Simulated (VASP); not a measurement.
**Geometry relaxation, with input and output: NbWS4 (part 1 of 5)**

NbWS4 (P4/mmm, 6 atoms in the cell), computed with Kohn-Sham DFT of a periodic cell, PBE, VASP PAW PBE potentials, recommended, no spin polarisation (VASP 6.6.1).

The structure was built on a prototype by a generator; it need not be a known phase.

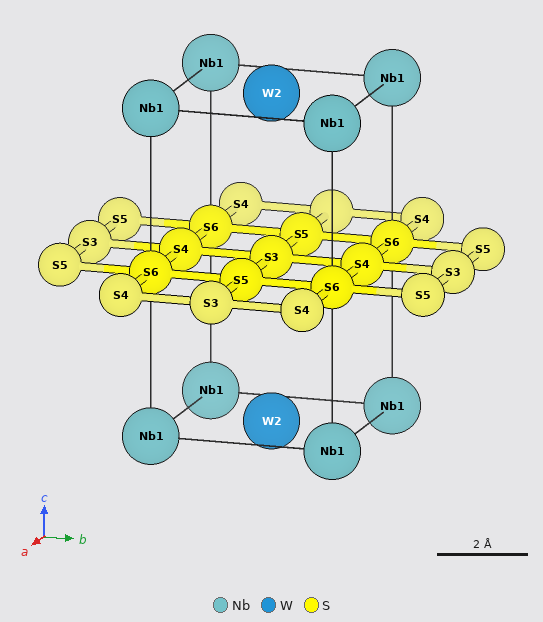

The input geometry (ball-and-stick view of the cell of the calculation, seen slightly off an axis; neighbours outside the cell are drawn fainter; atoms are numbered from 1 in the order of the input).

INCAR:
```
SYSTEM = NbWS4
PREC = Normal
ENCUT = 520
EDIFF = 1E-4
ISMEAR = 0
SIGMA = 0.15
LREAL = .False.
LASPH = .True.
NELM = 60
ALGO = Fast
ISIF = 3
LWAVE = .False.
LCHARG = .False.
GGA = PE
IBRION = 2
NSW = 24
EDIFFG = -0.08
```

KPOINTS:
```
regular mesh
0
Gamma
  3 3 2
  0 0 0
```

POSCAR:
```
NbWS4
1.0
    4.2903669600      0.0000000000      0.0000000000
    0.0000000000      4.2903669600      0.0000000000
    0.0000000000      0.0000000000      7.5997759400
Nb W S
1 1 4
Direct
    0.0000000000      0.0000000000      0.0000000000
    0.5000000000      0.5000000000      0.0000000000
    0.5000000000      0.5000000000      0.5000000000
    0.5000000000      0.0000000000      0.5000000000
    0.0000000000      0.5000000000      0.5000000000
    0.0000000000      0.0000000000      0.5000000000
```

Run on 1 thread of Intel Xeon (Granite Rapids), 176 GiB of memory available, shared host.

Launched with:
```bash
cat potpaw_PBE.64/Nb_sv/POTCAR potpaw_PBE.64/W_sv/POTCAR potpaw_PBE.64/S/POTCAR > POTCAR
mpirun -np 1 vasp_std > vasp.out
```

OSZICAR:
```
N       E                     dE             d eps       ncg     rms          rms(c)
DAV:   1     0.463278140278E+03    0.46328E+03   -0.26001E+04   384   0.158E+03
DAV:   2     0.119184156248E+02   -0.45136E+03   -0.44265E+03   456   0.458E+02
DAV:   3    -0.248633645166E+02   -0.36782E+02   -0.35421E+02   546   0.110E+02
DAV:   4    -0.287850030461E+02   -0.39216E+01   -0.36529E+01   568   0.293E+01
DAV:   5    -0.291370503126E+02   -0.35205E+00   -0.33488E+00   562   0.601E+00    0.403E+01
RMM:   6    -0.303565890917E+02   -0.12195E+01   -0.90766E+00   444   0.136E+01    0.157E+01
RMM:   7    -0.295342353955E+02    0.82235E+00   -0.47457E+00   425   0.870E+00    0.215E+01
RMM:   8    -0.288409757506E+02    0.69326E+00   -0.47742E+00   465   0.886E+00    0.997E+00
RMM:   9    -0.275112645651E+02    0.13297E+01   -0.92165E-01   451   0.504E+00    0.429E+00
RMM:  10    -0.274754320425E+02    0.35833E-01   -0.96456E-01   458   0.285E+00    0.139E+00
RMM:  11    -0.274042549734E+02    0.71177E-01   -0.12937E-01   456   0.203E+00    0.132E+00
RMM:  12    -0.274039770189E+02    0.27795E-03   -0.78678E-02   492   0.913E-01    0.406E-01
RMM:  13    -0.274034772198E+02    0.49980E-03   -0.25934E-02   511   0.551E-01    0.159E-01
RMM:  14    -0.274055151375E+02   -0.20379E-02   -0.23701E-02   429   0.308E-01    0.288E-02
RMM:  15    -0.274069509192E+02   -0.14358E-02   -0.13948E-02   367   0.236E-01    0.768E-02
RMM:  16    -0.274077784642E+02   -0.82755E-03   -0.92616E-03   337   0.174E-01    0.529E-02
RMM:  17    -0.274084001717E+02   -0.62171E-03   -0.65366E-03   307   0.144E-01    0.512E-02
RMM:  18    -0.274089603320E+02   -0.56016E-03   -0.62190E-03   294   0.120E-01    0.328E-02
RMM:  19    -0.274093082427E+02   -0.34791E-03   -0.36244E-03   269   0.985E-02    0.256E-02
RMM:  20    -0.274095893933E+02   -0.28115E-03   -0.29668E-03   239   0.839E-02    0.188E-02
RMM:  21    -0.274098198120E+02   -0.23042E-03   -0.23363E-03   235   0.796E-02    0.173E-02
RMM:  22    -0.274099889922E+02   -0.16918E-03   -0.17808E-03   214   0.710E-02    0.774E-03
RMM:  23    -0.274101779863E+02   -0.18899E-03   -0.19059E-03   202   0.632E-02    0.480E-03
RMM:  24    -0.274102788307E+02   -0.10084E-03   -0.10165E-03   167   0.560E-02    0.837E-03
RMM:  25    -0.274104443043E+02   -0.16547E-03   -0.16573E-03   152   0.503E-02    0.103E-02
RMM:  26    -0.274104978510E+02   -0.53547E-04   -0.54284E-04   138   0.482E-02
   1 F= -.27410498E+02 E0= -.27367340E+02  d E =-.274105E+02
       N       E                     dE             d eps       ncg     rms          rms(c)
DAV:   1    -0.342652022091E+02   -0.68548E+01   -0.18409E+02   408   0.990E+01    0.212E+01
RMM:   2    -0.327449828791E+02    0.15202E+01   -0.17006E+01   427   0.262E+01    0.119E+01
RMM:   3    -0.297333933268E+02    0.30116E+01   -0.52232E+00   447   0.124E+01    0.897E+00
RMM:   4    -0.276542961274E+02    0.20791E+01   -0.21208E+00   451   0.855E+00    0.636E+00
RMM:   5    -0.275257786041E+02    0.12852E+00   -0.59355E-01   446   0.539E+00    0.258E+00
RMM:   6    -0.276680842730E+02   -0.14231E+00   -0.61271E-01   509   0.344E+00    0.291E+00
RMM:   7    -0.275529137762E+02    0.11517E+00   -0.17556E-01   471   0.243E+00    0.122E+00
RMM:   8    -0.275337842393E+02    0.19130E-01   -0.68988E-02   483   0.130E+00    0.428E-01
RMM:   9    -0.275461482061E+02   -0.12364E-01   -0.50561E-02   485   0.789E-01    0.759E-01
RMM:  10    -0.275403884967E+02    0.57597E-02   -0.38702E-02   497   0.560E-01    0.326E-01
RMM:  11    -0.275399850108E+02    0.40349E-03   -0.15987E-02   431   0.434E-01    0.824E-02
RMM:  12    -0.275412743197E+02   -0.12893E-02   -0.13731E-02   371   0.293E-01    0.373E-02
RMM:  13    -0.275419927640E+02   -0.71844E-03   -0.68097E-03   344   0.234E-01    0.623E-02
RMM:  14    -0.275425536581E+02   -0.56089E-03   -0.63460E-03   327   0.192E-01    0.112E-02
RMM:  15    -0.275429386292E+02   -0.38497E-03   -0.38155E-03   306   0.163E-01    0.688E-03
RMM:  16    -0.275433041876E+02   -0.36556E-03   -0.35962E-03   281   0.139E-01    0.112E-02
RMM:  17    -0.275435224508E+02   -0.21826E-03   -0.21547E-03   244   0.120E-01    0.134E-02
RMM:  18    -0.275437280087E+02   -0.20556E-03   -0.20250E-03   218   0.106E-01    0.128E-02
RMM:  19    -0.275438620750E+02   -0.13407E-03   -0.13104E-03   200   0.995E-02    0.133E-02
RMM:  20    -0.275440055049E+02   -0.14343E-03   -0.14103E-03   194   0.896E-02    0.171E-02
RMM:  21    -0.275440938731E+02   -0.88368E-04   -0.86206E-04   186   0.877E-02
   2 F= -.27544094E+02 E0= -.27473573E+02  d E =-.133596E+00
       N       E                     dE             d eps       ncg     rms          rms(c)
DAV:   1    -0.287838453568E+02   -0.12398E+01   -0.31426E+01   432   0.415E+01    0.107E+01
RMM:   2    -0.292720385011E+02   -0.48819E+00   -0.49424E+00   442   0.116E+01    0.701E+00
RMM:   3    -0.279887980173E+02    0.12832E+01   -0.14709E+00   431   0.602E+00    0.449E+00
RMM:   4    -0.278675256765E+02    0.12127E+00   -0.64588E-01   469   0.409E+00    0.335E+00
RMM:   5    -0.276563868802E+02    0.21114E+00   -0.15234E-01   436   0.260E+00    0.723E-01
RMM:   6    -0.276565776471E+02   -0.19077E-03   -0.66505E-02   509   0.128E+00    0.445E-01
RMM:   7    -0.276565892141E+02   -0.11567E-04   -0.20933E-02   515   0.646E-01    0.260E-01
RMM:   8    -0.276575789715E+02   -0.98976E-03   -0.99687E-03   447   0.323E-01    0.127E-01
RMM:   9    -0.276582610416E+02   -0.68207E-03   -0.48977E-03   383   0.233E-01    0.732E-02
RMM:  10    -0.276583787503E+02   -0.11771E-03   -0.24105E-03   339   0.163E-01    0.289E-02
RMM:  11    -0.276585278903E+02   -0.14914E-03   -0.15780E-03   308   0.120E-01    0.218E-02
RMM:  12    -0.276586224091E+02   -0.94519E-04   -0.99411E-04   281   0.103E-01
   3 F= -.27658622E+02 E0= -.27598201E+02  d E =-.248125E+00
       N       E                     dE             d eps       ncg     rms          rms(c)
DAV:   1    -0.289632000367E+02   -0.13047E+01   -0.31183E+01   402   0.371E+01    0.572E+00
RMM:   2    -0.280994049292E+02    0.86380E+00   -0.16873E+00   398   0.807E+00    0.324E+00
RMM:   3    -0.281280643792E+02   -0.28659E-01   -0.67014E-01   434   0.465E+00    0.332E+00
RMM:   4    -0.278508086152E+02    0.27726E+00   -0.40653E-01   437   0.309E+00    0.168E+00
RMM:   5    -0.278241624752E+02    0.26646E-01   -0.13280E-01   453   0.188E+00    0.103E+00
RMM:   6    -0.278189612066E+02    0.52013E-02   -0.26696E-02   479   0.901E-01    0.480E-01
RMM:   7    -0.278217832850E+02   -0.28221E-02   -0.20712E-02   482   0.518E-01    0.176E-01
RMM:   8    -0.278224694181E+02   -0.68613E-03   -0.73907E-03   417   0.305E-01    0.108E-01
RMM:   9    -0.278228113660E+02   -0.34195E-03   -0.35195E-03   338   0.206E-01    0.625E-02
RMM:  10    -0.278230496809E+02   -0.23831E-03   -0.20838E-03   309   0.158E-01    0.162E-02
RMM:  11    -0.278231543085E+02   -0.10463E-03   -0.10791E-03   299   0.116E-01    0.197E-02
RMM:  12    -0.278232196384E+02   -0.65330E-04   -0.65289E-04   266   0.867E-02
   4 F= -.27823220E+02 E0= -.27760141E+02  d E =-.164597E+00
       N       E                     dE             d eps       ncg     rms          rms(c)
DAV:   1    -0.383071573636E+02   -0.10484E+02   -0.31107E+02   390   0.119E+02    0.172E+01
RMM:   2    -0.311773236212E+02    0.71298E+01   -0.15425E+01   393   0.254E+01    0.834E+00
RMM:   3    -0.301949563402E+02    0.98237E+00   -0.79929E+00   448   0.178E+01    0.821E+00
RMM:   4    -0.289536440521E+02    0.12413E+01   -0.41267E+00   419   0.107E+01    0.512E+00
RMM:   5    -0.287312913028E+02    0.22235E+00   -0.68846E-01   465   0.563E+00    0.317E+00
RMM:   6    -0.287647200709E+02   -0.33429E-01   -0.47665E-01   476   0.299E+00    0.237E+00
RMM:   7    -0.287149357874E+02    0.49784E-01   -0.12115E-01   478   0.181E+00    0.707E-01
RMM:   8    -0.287248956167E+02   -0.99598E-02   -0.84604E-02   529   0.108E+00    0.294E-01
RMM:   9    -0.287278785345E+02   -0.29829E-02   -0.30256E-02   513   0.630E-01    0.149E-01
RMM:  10    -0.287298342546E+02   -0.19557E-02   -0.20161E-02   428   0.448E-01    0.386E-02
RMM:  11    -0.287310662479E+02   -0.12320E-02   -0.12360E-02   365   0.310E-01    0.551E-02
RMM:  12    -0.287318593247E+02   -0.79308E-03   -0.79129E-03   339   0.238E-01    0.551E-02
RMM:  13    -0.287324052011E+02   -0.54588E-03   -0.53333E-03   319   0.197E-01    0.109E-01
RMM:  14    -0.287327401394E+02   -0.33494E-03   -0.35825E-03   306   0.185E-01    0.433E-02
RMM:  15    -0.287330172529E+02   -0.27711E-03   -0.27836E-03   298   0.149E-01    0.339E-02
RMM:  16    -0.287331986554E+02   -0.18140E-03   -0.17878E-03   257   0.123E-01    0.371E-02
RMM:  17    -0.287333362107E+02   -0.13756E-03   -0.13839E-03   230   0.989E-02    0.414E-02
RMM:  18    -0.287334278292E+02   -0.91619E-04   -0.90957E-04   222   0.899E-02
   5 F= -.28733428E+02 E0= -.28678772E+02  d E =-.107481E+01
       N       E                     dE             d eps       ncg     rms          rms(c)
DAV:   1    -0.635679120145E+02   -0.34835E+02   -0.15694E+03   412   0.290E+02    0.598E+01
RMM:   2    -0.394709721087E+02    0.24097E+02   -0.86884E+01   413   0.676E+01    0.192E+01
RMM:   3    -0.309203499515E+02    0.85506E+01   -0.34775E+01   429   0.422E+01    0.168E+01
RMM:   4    -0.307943704842E+02    0.12598E+00   -0.85401E+00   484   0.208E+01    0.136E+01
RMM:   5    -0.302450270061E+02    0.54934E+00   -0.26731E+00   479   0.104E+01    0.395E+00
RMM:   6    -0.303925249344E+02   -0.14750E+00   -0.22601E+00   491   0.701E+00    0.120E+00
RMM:   7    -0.305105083645E+02   -0.11798E+00   -0.12272E+00   525   0.365E+00    0.118E+00
RMM:   8    -0.305776838437E+02   -0.67175E-01   -0.66014E-01   543   0.199E+00    0.803E-01
RMM:   9    -0.306309773643E+02   -0.53294E-01   -0.51790E-01   521   0.148E+00    0.632E-01
RMM:  10    -0.306631906005E+02   -0.32213E-01   -0.33253E-01   503   0.123E+00    0.181E-01
RMM:  11    -0.306962779502E+02   -0.33087E-01   -0.32738E-01   529   0.931E-01    0.379E-01
RMM:  12    -0.307194401687E+02   -0.23162E-01   -0.22868E-01   455   0.690E-01    0.418E-01
RMM:  13    -0.307406337044E+02   -0.21194E-01   -0.20749E-01   369   0.569E-01    0.589E-01
RMM:  14    -0.307566310674E+02   -0.15997E-01   -0.16065E-01   354   0.504E-01    0.623E-01
RMM:  15    -0.307710439042E+02   -0.14413E-01   -0.14286E-01   327   0.436E-01    0.753E-01
RMM:  16    -0.307826639890E+02   -0.11620E-01   -0.11531E-01   317   0.373E-01    0.813E-01
RMM:  17    -0.307929368230E+02   -0.10273E-01   -0.98939E-02   303   0.333E-01    0.941E-01
RMM:  18    -0.308009467769E+02   -0.80100E-02   -0.83942E-02   300   0.298E-01    0.974E-01
RMM:  19    -0.308082122285E+02   -0.72655E-02   -0.71350E-02   296   0.291E-01    0.988E-01
RMM:  20    -0.308140839614E+02   -0.58717E-02   -0.62512E-02   279   0.256E-01    0.992E-01
RMM:  21    -0.308194988785E+02   -0.54149E-02   -0.53657E-02   271   0.240E-01    0.104E+00
RMM:  22    -0.308239055985E+02   -0.44067E-02   -0.47145E-02   273   0.213E-01    0.107E+00
RMM:  23    -0.308279151313E+02   -0.40095E-02   -0.41091E-02   259   0.201E-01    0.110E+00
RMM:  24    -0.308318302023E+02   -0.39151E-02   -0.36577E-02   262   0.192E-01    0.121E+00
RMM:  25    -0.308351039072E+02   -0.32737E-02   -0.31987E-02   257   0.177E-01    0.126E+00
RMM:  26    -0.308379134118E+02   -0.28095E-02   -0.28902E-02   224   0.154E-01    0.129E+00
RMM:  27    -0.308405845686E+02   -0.26712E-02   -0.25285E-02   222   0.147E-01    0.133E+00
RMM:  28    -0.308429520956E+02   -0.23675E-02   -0.23296E-02   206   0.132E-01    0.136E+00
RMM:  29    -0.308448801628E+02   -0.19281E-02   -0.20520E-02   189   0.124E-01    0.139E+00
RMM:  30    -0.308464465630E+02   -0.15664E-02   -0.18777E-02   226   0.119E-01    0.139E+00
RMM:  31    -0.308479573123E+02   -0.15107E-02   -0.16862E-02   215   0.118E-01    0.139E+00
RMM:  32    -0.308476306772E+02    0.32664E-03   -0.15816E-02   359   0.170E-01    0.120E+00
RMM:  33    -0.308484439719E+02   -0.81329E-03   -0.14317E-02   269   0.160E-01    0.112E+00
RMM:  34    -0.308499511697E+02   -0.15072E-02   -0.12750E-02   241   0.136E-01    0.114E+00
RMM:  35    -0.308509997087E+02   -0.10485E-02   -0.11949E-02   246   0.106E-01    0.119E+00
RMM:  36    -0.308520095749E+02   -0.10099E-02   -0.10867E-02   216   0.106E-01    0.118E+00
RMM:  37    -0.308531562349E+02   -0.11467E-02   -0.11376E-02   187   0.893E-02    0.121E+00
RMM:  38    -0.308541094742E+02   -0.95324E-03   -0.91693E-03   174   0.865E-02    0.122E+00
RMM:  39    -0.308548996520E+02   -0.79018E-03   -0.87012E-03   176   0.757E-02    0.122E+00
RMM:  40    -0.308554259239E+02   -0.52627E-03   -0.78593E-03   234   0.914E-02    0.116E+00
RMM:  41    -0.308562876788E+02   -0.86175E-03   -0.74475E-03   194   0.858E-02    0.119E+00
RMM:  42    -0.308565025339E+02   -0.21486E-03   -0.66189E-03   232   0.786E-02    0.113E+00
RMM:  43    -0.308568102552E+02   -0.30772E-03   -0.66676E-03   231   0.834E-02    0.109E+00
RMM:  44    -0.308572929835E+02   -0.48273E-03   -0.60776E-03   235   0.871E-02    0.107E+00
RMM:  45    -0.308578480583E+02   -0.55507E-03   -0.56659E-03   203   0.737E-02    0.107E+00
RMM:  46    -0.308583758934E+02   -0.52784E-03   -0.51341E-03   168   0.676E-02    0.108E+00
RMM:  47    -0.308589646621E+02   -0.58877E-03   -0.47996E-03   195   0.638E-02    0.108E+00
RMM:  48    -0.308594893463E+02   -0.52468E-03   -0.45326E-03   181   0.590E-02    0.110E+00
RMM:  49    -0.308599140200E+02   -0.42467E-03   -0.42077E-03   137   0.499E-02    0.111E+00
RMM:  50    -0.308603984214E+02   -0.48440E-03   -0.40333E-03   159   0.511E-02    0.115E+00
RMM:  51    -0.308607763332E+02   -0.37791E-03   -0.37254E-03   114   0.435E-02    0.115E+00
RMM:  52    -0.308603536223E+02    0.42271E-03   -0.36449E-03   231   0.748E-02    0.104E+00
RMM:  53    -0.308602780388E+02    0.75584E-04   -0.34504E-03   235   0.778E-02    0.973E-01
RMM:  54    -0.308601962403E+02    0.81798E-04   -0.32921E-03   244   0.899E-02    0.879E-01
RMM:  55    -0.308602172920E+02   -0.21052E-04   -0.31798E-03   247   0.101E-01    0.821E-01
RMM:  56    -0.308604662407E+02   -0.24895E-03   -0.28921E-03   233   0.938E-02    0.809E-01
RMM:  57    -0.308606503796E+02   -0.18414E-03   -0.28165E-03   235   0.832E-02    0.826E-01
RMM:  58    -0.308608243232E+02   -0.17394E-03   -0.27549E-03   209   0.873E-02    0.796E-01
RMM:  59    -0.308610698812E+02   -0.24556E-03   -0.24817E-03   209   0.689E-02    0.800E-01
RMM:  60    -0.308614721594E+02   -0.40228E-03   -0.23759E-03   220   0.767E-02
   6 F= -.30861472E+02 E0= -.30810224E+02  d E =-.320285E+01
       N       E                     dE             d eps       ncg     rms          rms(c)
DAV:   1    -0.309901060271E+02   -0.12904E+00   -0.33688E+00   426   0.131E+01    0.194E+00
RMM:   2    -0.309250194690E+02    0.65087E-01   -0.25299E-01   415   0.309E+00    0.935E-01
RMM:   3    -0.309177435825E+02    0.72759E-02   -0.10936E-01   482   0.193E+00    0.771E-01
RMM:   4    -0.309121801453E+02    0.55634E-02   -0.42181E-02   506   0.101E+00    0.466E-01
RMM:   5    -0.309139783115E+02   -0.17982E-02   -0.21838E-02   511   0.478E-01    0.308E-01
RMM:   6    -0.309149365017E+02   -0.95819E-03   -0.96476E-03   435   0.289E-01    0.613E-02
RMM:   7    -0.309155083871E+02   -0.57189E-03   -0.67750E-03   359   0.212E-01    0.771E-02
RMM:   8    -0.309159063609E+02   -0.39797E-03   -0.42296E-03   312   0.154E-01    0.373E-02
RMM:   9    -0.309161979627E+02   -0.29160E-03   -0.29664E-03   287   0.117E-01    0.251E-02
RMM:  10    -0.309163965192E+02   -0.19856E-03   -0.20396E-03   263   0.962E-02    0.258E-02
RMM:  11    -0.309165348708E+02   -0.13835E-03   -0.13986E-03   232   0.789E-02    0.407E-02
RMM:  12    -0.309166270201E+02   -0.92149E-04   -0.90340E-04   193   0.639E-02
   7 F= -.30916627E+02 E0= -.30860214E+02  d E =-.551549E-01
       N       E                     dE             d eps       ncg     rms          rms(c)
DAV:   1    -0.316943711878E+02   -0.77784E+00   -0.31500E+01   384   0.402E+01    0.619E+00
RMM:   2    -0.311140489783E+02    0.58032E+00   -0.15099E+00   420   0.841E+00    0.277E+00
RMM:   3    -0.309496248174E+02    0.16442E+00   -0.72022E-01   447   0.525E+00    0.970E-01
RMM:   4    -0.309723489792E+02   -0.22724E-01   -0.26832E-01   503   0.262E+00    0.800E-01
```

Timing: the PBE cell relaxation behind this (6 atoms in its input) took 2.3 min on one MPI rank of Intel Xeon 6975P-C (Granite Rapids). The machine was shared with other jobs.
